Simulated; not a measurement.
## Run report: Yb, single-point calculation

The run: single-point calculation of Yb (slab, 2 atoms in the cell). Method and program: DFT, PBEsol, PAW with the program's default frozen-core files, scalar-relativistic, no spin polarisation.

It belongs to a series of runs on one base structure; here: vacuum of 9 Å, PAW files. Figures and captions count atoms from 1; the log counts them from 0 in places.

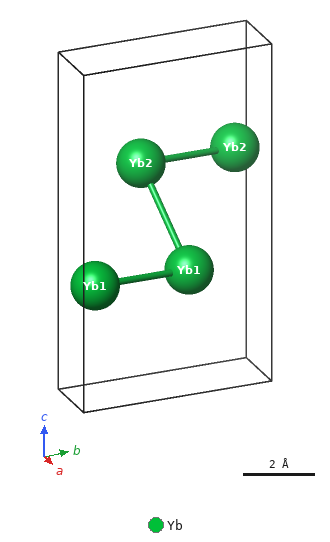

**Figure 1.** The structure as given in the input (ball-and-stick view of the 1 × 2 repeat of the cell, with the vacuum cut short, seen slightly off an axis; atoms are numbered from 1 in the order of the input). An atom can appear more than once, as a periodic image. Near neighbours in the periodic cell (some may lie outside the picture): Yb has 9 Yb at 3.48 to 3.58 Å.

**Input file**
```yaml
crystal:
  lattice:
    - [3.5845926284, 0.0, 0.0]
    - [-1.7922963142, 3.1043482784, 0.0]
    - [0.0, 0.0, 11.7981]
  atoms:
    - { symbol: Yb, position: [0.8333333333, 0.1666666667, 0.3814175949] }
    - { symbol: Yb, position: [0.1666666667, 0.8333333333, 0.6185824051] }
kpoints:
  mp_grid: { grid: [12, 12, 1] }
scf:
  occupations: { method: fermi_dirac, width: 0.08 }
hamiltonian:
  xc: pbesol
  pseudopotentials: { kind: paw }
output:
  forces: true
  stress: true
  eigenvalues: true
efield:
  axis: 3
  amplitude: 0
  dipole_correction: true
```

Launch command:
```bash
dft run input.yaml --threads 2 --pin off --max-ram 6144MiB --backend cpu --events-out ev --progress --plain --runs-dir out
```

**What the program printed**
```
band count auto-derived: 30 (N_el = 48.0; filled up to band 24; 29 by the electrons, moments and atoms)
Engine: dft, x86_64-unknown-linux-gnu
Pseudopotentials: kind: paw
Pseudopotential: Yb, paw, valence charge 24, recommended cutoff 420 eV (normal), Yb.paw
Functional definition: PBEsol
  exchange = pbesol_x
  correlation = pbesol_c
Crystal: 2 atoms, lattice volume = 131.287 Å³
Basis set: ecut = 420 eV, 2529 PW (Γ), exchange–correlation on 48×48×160 points (8 copies of the dense FFT grid, shifted against one another)
Bands: 30, of which v1, the nominal top of the filled ones, is band 24 counted from 1 (23 counted from 0)
Symmetry: 6 space group operations
k-points: 19 of 144 (time reversal used)
Non-local potential: Yb, projectors of the file, l = 0: 3, l = 1: 2, l = 2: 2, l = 3: 3
PAW form: soft (Blöchl's): semilocal exchange-correlation on the pseudo side does not see the compensation charge
PAW frozen core: Yb, regenerated for the run's functional, and the local potential with it (the file was generated under x = pbe(κ = 0.804, μ = 0.2195149727645171), c = pbe(β = 0.06672455060314922))
PAW one-centre angular grid: Yb, 590 points (default); XC on 64 Gauss nodes
Initial density: superposition of atomic densities (neutral atoms: chi_scale 0, normalization atom), corrected by the library's trained network
Initial wavefunctions: pseudopotential atomic-orbital guess
Functional: x = pbesol(κ = 0.804, μ = 0.12345679012345678), c = pbesol(β = 0.046)
SCF iter   1: F=—  HF=-27352.063943 eV  |F-HF|=—  |Δ(HF+E_count)|=         —  Δρ=6.85e-3  dr2=7.44e-2  ethr=1.77e-3  p=0.000 e·Å  D=7.05e-14 V/Å  ΔV_dip=-0.00 eV  dr2_dipole=3.48e-9  V_vac-E_F(+/−)=3.06/3.06 eV  ⟨swp⟩=6.5  Hψ=2269  notcnv=0
efield: sawtooth ramp at fractional position 0.9500 (placed from the atoms, in the widest stretch of the axis that holds none; the zero of the levels goes with the place), width 0.1000; the density the first Hamiltonian is built on has a dipole p = 0.000 e·Å; the dipole correction subtracts the counter field D = 7.05e-14 V/Å, which shifts the + side's vacuum level by -0.00 eV against the − side's; the planar-averaged density in the ramp window peaks in size at 2.4e-3 e/Å³
preconditioner: auto → LDOS  [metal: Δε(μ)=0.179 eV  Ē_g=8.780 eV  σ=0.080 eV  W_gap=0.50  n_scr=38 (ndim 8)  ℏωp=21.5 eV  f_vac=0.444  D(μ)=2.58/eV (n_scr^D=6)  β→1.0]
SCF iter   2: F=—  HF=-27352.384652 eV  |F-HF|=—  |Δ(HF+E_count)|=   3.21e-1  Δρ=8.51e-2  dr2=8.11e0  ethr=1.55e-4  p=0.000 e·Å  D=1.08e-7 V/Å  ΔV_dip=-0.00 eV  dr2_dipole=4.15e-5  V_vac-E_F(+/−)=2.67/2.67 eV  ⟨swp⟩=3.7  Hψ=1702  notcnv=0
SCF iter   3: F=—  HF=-27352.050525 eV  |F-HF|=—  |Δ(HF+E_count)|=   3.34e-1  Δρ=7.07e-3  dr2=5.72e-2  ethr=1.55e-4  p=-0.000 e·Å  D=-4.96e-7 V/Å  ΔV_dip=0.00 eV  dr2_dipole=1.15e-7  V_vac-E_F(+/−)=2.98/2.98 eV  ⟨swp⟩=3.2  Hψ=1314  notcnv=0
SCF iter   4: F=—  HF=-27352.051236 eV  |F-HF|=—  |Δ(HF+E_count)|=   7.10e-4  Δρ=6.65e-3  dr2=5.79e-2  ethr=1.19e-4  p=0.000 e·Å  D=4.28e-6 V/Å  ΔV_dip=-0.00 eV  dr2_dipole=1.84e-6  V_vac-E_F(+/−)=2.97/2.97 eV  ⟨swp⟩=1.9  Hψ=719  notcnv=0
SCF iter   5: F=—  HF=-27352.048838 eV  |F-HF|=—  |Δ(HF+E_count)|=   2.40e-3  Δρ=5.42e-3  dr2=3.55e-2  ethr=1.19e-4  p=-0.000 e·Å  D=-1.72e-5 V/Å  ΔV_dip=0.00 eV  dr2_dipole=3.41e-6  V_vac-E_F(+/−)=2.94/2.94 eV  ⟨swp⟩=1.0  Hψ=570  notcnv=0
SCF iter   6: F=—  HF=-27352.046183 eV  |F-HF|=—  |Δ(HF+E_count)|=   2.65e-3  Δρ=2.72e-3  dr2=9.49e-3  ethr=7.39e-5  p=0.000 e·Å  D=3.47e-5 V/Å  ΔV_dip=-0.00 eV  dr2_dipole=4.82e-5  V_vac-E_F(+/−)=2.91/2.91 eV  ⟨swp⟩=1.2  Hψ=575  notcnv=0
SCF iter   7: F=—  HF=-27352.045700 eV  |F-HF|=—  |Δ(HF+E_count)|=   4.84e-4  Δρ=1.67e-3  dr2=3.79e-3  ethr=1.98e-5  p=-0.000 e·Å  D=-8.67e-6 V/Å  ΔV_dip=0.00 eV  dr2_dipole=6.67e-8  V_vac-E_F(+/−)=2.90/2.90 eV  ⟨swp⟩=1.1  Hψ=573  notcnv=0
SCF iter   8: F=—  HF=-27352.045357 eV  |F-HF|=—  |Δ(HF+E_count)|=   3.43e-4  Δρ=2.33e-4  dr2=1.30e-4  ethr=7.89e-6  p=-0.000 e·Å  D=-5.85e-6 V/Å  ΔV_dip=0.00 eV  dr2_dipole=1.36e-6  V_vac-E_F(+/−)=2.88/2.88 eV  ⟨swp⟩=1.2  Hψ=599  notcnv=0
SCF iter   9: F=—  HF=-27352.045500 eV  |F-HF|=—  |Δ(HF+E_count)|=   1.43e-4  Δρ=9.69e-4  dr2=1.08e-3  ethr=2.70e-7  p=-0.000 e·Å  D=-8.08e-6 V/Å  ΔV_dip=0.00 eV  dr2_dipole=8.79e-6  V_vac-E_F(+/−)=2.86/2.86 eV  ⟨swp⟩=2.3  Hψ=1082  notcnv=0
SCF iter  10: F=—  HF=-27352.045443 eV  |F-HF|=—  |Δ(HF+E_count)|=   5.78e-5  Δρ=5.40e-4  dr2=3.54e-4  ethr=2.70e-7  p=0.000 e·Å  D=4.45e-6 V/Å  ΔV_dip=-0.00 eV  dr2_dipole=3.52e-8  V_vac-E_F(+/−)=2.86/2.86 eV  ⟨swp⟩=2.3  Hψ=891  notcnv=0
SCF iter  11: F=—  HF=-27352.045418 eV  |F-HF|=—  |Δ(HF+E_count)|=   2.46e-5  Δρ=9.85e-5  dr2=1.38e-5  ethr=2.70e-7  p=-0.000 e·Å  D=-4.26e-6 V/Å  ΔV_dip=0.00 eV  dr2_dipole=1.79e-7  V_vac-E_F(+/−)=2.87/2.87 eV  ⟨swp⟩=1.7  Hψ=750  notcnv=0
SCF iter  12: F=—  HF=-27352.045435 eV  |F-HF|=—  |Δ(HF+E_count)|=   1.69e-5  Δρ=4.69e-5  dr2=3.82e-6  ethr=2.88e-8  p=-0.000 e·Å  D=-1.13e-7 V/Å  ΔV_dip=0.00 eV  dr2_dipole=3.13e-7  V_vac-E_F(+/−)=2.86/2.86 eV  ⟨swp⟩=2.6  Hψ=1048  notcnv=0
SCF iter  13: F=—  HF=-27352.045435 eV  |F-HF|=—  |Δ(HF+E_count)|=   5.32e-7  Δρ=2.63e-5  dr2=9.42e-7  ethr=7.95e-9  p=-0.000 e·Å  D=-4.60e-6 V/Å  ΔV_dip=0.00 eV  dr2_dipole=4.39e-8  V_vac-E_F(+/−)=2.86/2.86 eV  ⟨swp⟩=2.2  Hψ=900  notcnv=0
SCF iter  14: F=—  HF=-27352.045436 eV  |F-HF|=—  |Δ(HF+E_count)|=   1.13e-7  Δρ=3.55e-5  dr2=2.05e-6  ethr=1.96e-9  p=-0.000 e·Å  D=-4.05e-7 V/Å  ΔV_dip=0.00 eV  dr2_dipole=3.26e-7  V_vac-E_F(+/−)=2.86/2.86 eV  ⟨swp⟩=1.2  Hψ=598  notcnv=0  recentre
SCF iter  15: F=—  HF=-27352.045435 eV  |F-HF|=—  |Δ(HF+E_count)|=   9.16e-8  Δρ=1.64e-5  dr2=4.43e-7  ethr=1.96e-9  p=-0.000 e·Å  D=-1.66e-6 V/Å  ΔV_dip=0.00 eV  dr2_dipole=5.53e-8  V_vac-E_F(+/−)=2.86/2.86 eV  ⟨swp⟩=1.0  Hψ=570  notcnv=0
SCF iter  16: F=-27352.045435 eV  HF=-27352.045435 eV  |F-HF|=5.95e-8  |Δ(HF+E_count)|=   1.39e-9  Δρ=5.03e-6  dr2=3.51e-8  ethr=2.08e-10  p=-0.000 e·Å  D=-1.81e-7 V/Å  ΔV_dip=0.00 eV  dr2_dipole=6.10e-10  V_vac-E_F(+/−)=2.86/2.86 eV  ⟨swp⟩=4.3  Hψ=2495  notcnv=0
WARN: efield: at this solve's end the planar-averaged density reaches 2.22e-3 e/Å³ inside the ramp window [0.8652, 0.1348] (bound 1e-5 e/Å³); the window's nearer edge stands 2.91 Å from this solve's nearest atom along the axis. Its work functions, free energy, forces, stress, dipole, levels and responses can be off, and this figure does not tell by how much. The cell may have no vacuum along `efield.axis`. A short vacuum, a low `basis.ecutwfc` or `basis.ecutrho_ratio` and negative occupations (`scf.occupations.method`) can put density there. See the manual's quickstart, § The vacuum guard
SCF 1 converged in 16 iterations: F = -27352.045435 eV  dr2 = 3.51e-8
  greatest PAW one-centre occupation: 0.997 electrons in one spin orbital (limit 2), on the Yb atom at site 0 (counted from 0), in its partial waves of l = 0
```

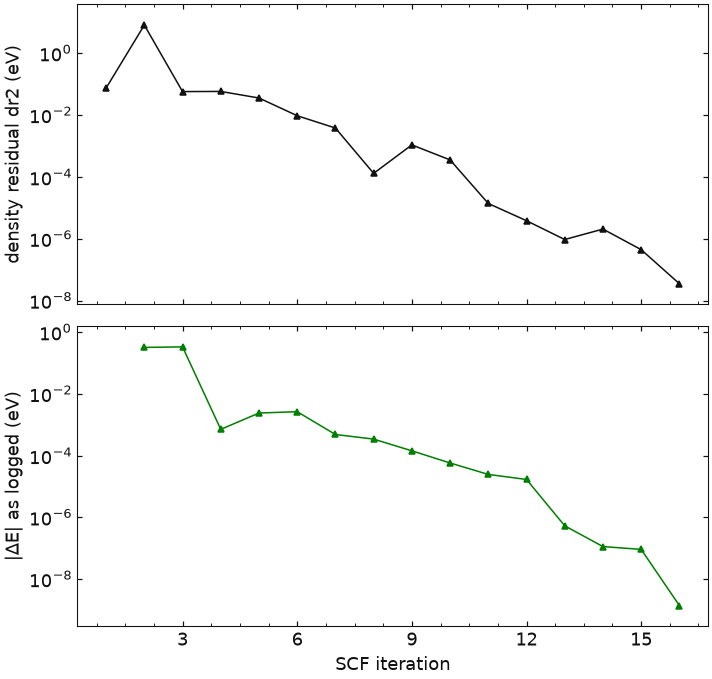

**Figure 2.** Convergence of the self-consistent field: density residual dr2 and size of the energy change against the SCF iteration. The residual falls unevenly and jumps up by a factor of two or more 3 times on the way down.

```
SCF converged after 16 iterations
Free energy (F): -27352.045435 eV
Harris-Foulkes:  -27352.045435 eV  (|F-HF|=5.95e-8)
Internal energy: -27351.954251 eV  (E = F + TS)
E sigma→0 (E₀):  -27351.999843 eV
Entropy (-TS):   -0.091184 eV (-45.592 meV/atom)
Fermi energy:    4.670341 eV
Dipole field:    D = -0.000041 V/Å  (p = -0.000030 e·Å, saw-weighted, corrected)
Work function:   Φ+ = 2.8598 eV (in doubt: plateau slope 2.9e-1 eV/Å)   Φ− = 2.8593 eV (in doubt: plateau slope 2.9e-1 eV/Å)
Levels:          The Fermi level and band energies are counted from a zero that moves with the ramp; work functions are not
Vacuum region:   at the solve's end the planar-averaged density reaches 2.22e-3 e/Å³ inside the ramp window [0.8652, 0.1348] (bound 1e-5 e/Å³)
--- Per-component energies (eV) ---
  E_band       = -293.937640
  E_kinetic    = 708.868563
  E_local      = -24115.713880  (includes V_loc(G=0)·N_el)
  E_nonlocal   = 1113.456464
  E_hartree    = 11088.803192
  E_xc         = -322.201184
  E_vxc        = -402.981836  (∫ρ·V_xc dr)
  E_paw        = -14475.942764  (= ΣΔE_a)
  E_vpaw       = 224.798463  (= ΣTr[D̂ρ^β])
  E_aug_tail   = 0.000005  (compensation charges beyond the density's cutoff)
  E_efield     = 0.000000  (sawtooth field / dipole correction)
  E_vefield    = 0.000000  (∫n·V_field dr)
  E_ewald      = -1351.483035
  E_core_change = 2.258388  (= ΣΔE_core)
  E_smearing   = -0.091184  (= −TS)
  E_closure    = 0.000000  (closes the sum)
  Σ components = -27352.045435   (vs F -27352.045435, Δ=0.00e0)
--- Forces (eV/Å), atoms counted from 1 ---
  atom   1  Yb     0.00000000     0.00000000    -0.02742062
  atom   2  Yb     0.00000000    -0.00000000     0.02740856
  max |Σ_I F_I| component: 1.21e-5 eV/Å
--- Stress (GPa, compression-positive) ---
        0.521399      -0.000000      -0.000000
        0.000000       0.521399      -0.000000
       -0.000000       0.000000       0.109004
  P = ⅓ Tr σ = 0.3839 GPa (3.839 kbar)
--- Band table (eV; the first three rows and the last of 19) ---
  k-point 0: bands = ["-47.0894", "-47.0699", "-19.6900", "-19.3917", "-19.2889", "-19.2889", "-19.2432", "-19.2432", "-0.1618", "1.5807", "4.0203", "4.0588", "4.0916", "4.1159", "4.1439", "4.1439", "4.1485", "4.1485", "4.2111", "4.2111", "4.2246", "4.2246", "4.2604", "4.2637", "4.6706", "5.1431", "6.7199", "7.4109", "7.4109", "7.6721"]
  k-point 1: bands = ["-47.0879", "-47.0690", "-19.6834", "-19.3992", "-19.3073", "-19.2960", "-19.2673", "-19.2477", "-0.0032", "1.7374", "4.0223", "4.0593", "4.0955", "4.1187", "4.1425", "4.1451", "4.1482", "4.1519", "4.2077", "4.2103", "4.2167", "4.2231", "4.2510", "4.2533", "4.7136", "5.2055", "6.7116", "7.1536", "7.4861", "7.5548"]
  k-point 2: bands = ["-47.0838", "-47.0666", "-19.6657", "-19.4338", "-19.3456", "-19.3292", "-19.3151", "-19.2603", "0.4522", "2.1800", "4.0288", "4.0608", "4.1052", "4.1261", "4.1391", "4.1481", "4.1502", "4.1603", "4.1980", "4.2022", "4.2047", "4.2165", "4.2252", "4.2394", "4.8073", "5.3500", "6.5495", "6.7665", "7.1308", "7.9130"]
  k-point 18: bands = ["-47.0598", "-47.0598", "-19.5940", "-19.5940", "-19.5676", "-19.4697", "-19.4088", "-19.4088", "4.0207", "4.0569", "4.0569", "4.1136", "4.1136", "4.1278", "4.1529", "4.1529", "4.1599", "4.1933", "4.1933", "4.1935", "4.2256", "4.2257", "4.5510", "4.7412", "4.7412", "5.8263", "5.8524", "5.9737", "5.9737", "8.4719"]
```

**Results in brief**

- outcome: converged
- electrons treated: 48
- free energy: −27352.0454 eV
- Fermi energy: 4.670 eV
- largest force (length of the vector): 0.027 eV/Å
- hardware: 2 threads of Intel Xeon @ 2.50GHz (Skylake/Cascade Lake), 32 GiB of memory available, shared host
- wall time: 7.7 s (CPU time 15 s)
- peak memory: 0.42 GiB

Warnings of the run: the density in the vacuum is higher than it should be, so vacuum levels may be off.
